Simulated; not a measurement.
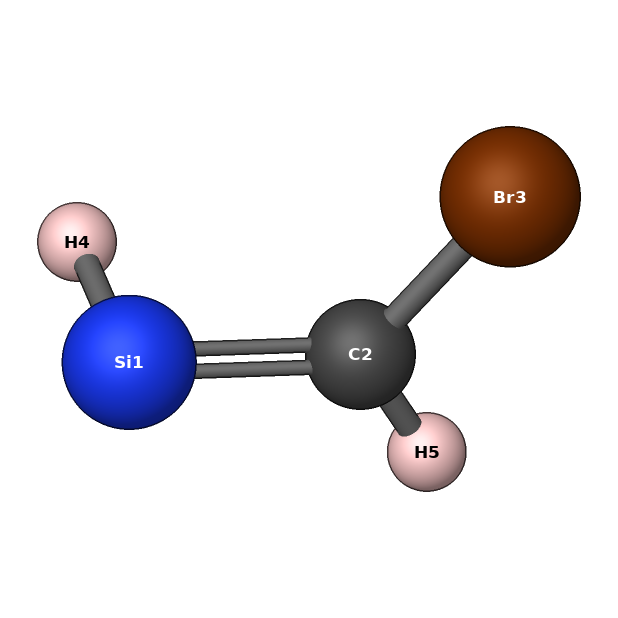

The questions are on Mulliken charges. State: charge +1, singlet. Computed geometry: PBE0-D4/def2-TZVP optimisation. No frequency run is at hand to confirm it as a minimum. Properties computed with RKS PBE0-D4/def2-TZVP.

**Which atom carries the highest charge (most positive or least negative)?**

Si1 (0.41 e).

**And the lowest?**

C2 (−0.10 e).

List the Mulliken charges.

```
atom  value (e)
 Si1       0.41
  C2      −0.10
 Br3       0.30
  H4       0.14
  H5       0.24
```

Mulliken values depend strongly on the basis set and can even reverse the polarity of a bond.

Timing: the PBE0-D4/def2-TZVP relaxation behind this (5 atoms in its input) took 61 s (wall time) on 2 threads of Arm Neoverse V1. The host was shared, and the program was a development build.
